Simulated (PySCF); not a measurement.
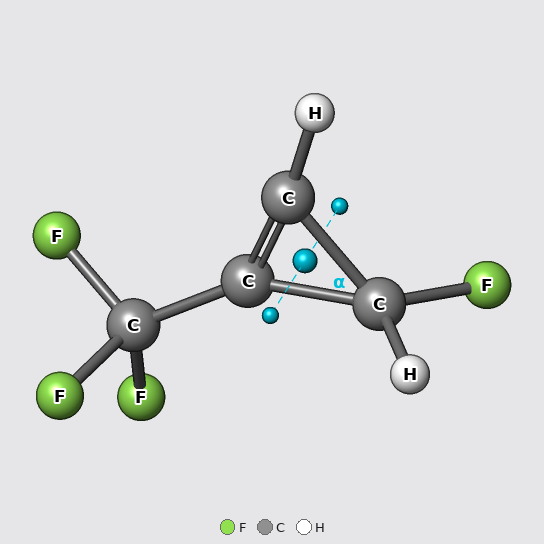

The small points mark where nucleus-independent chemical shifts (NICS) were computed: at the centre of each lettered ring and 1 Å above and below it. Geometry: a frame of a GFN2-xTB molecular-dynamics simulation, not a minimum. Method: GIAO PBE0/pcSseg-1 NMR shielding, non-relativistic, gas phase (PySCF 2.14.0).

Give NICS(0), NICS(1) and the out-of-plane component NICS(1)zz for each ring (means of the two sides).

```csv
ring,members,NICS(0),NICS(1),NICS(1)zz
α,C3,−28.4,−9.3,−17.1
```

Values in ppm.

The PBE0/pcSseg-1 NMR shielding run behind this (10 atoms in its input) took 12 s on one thread of Intel Xeon Platinum 8488C, with a peak memory of 0.7 GiB. The host was shared, so the time is rough.
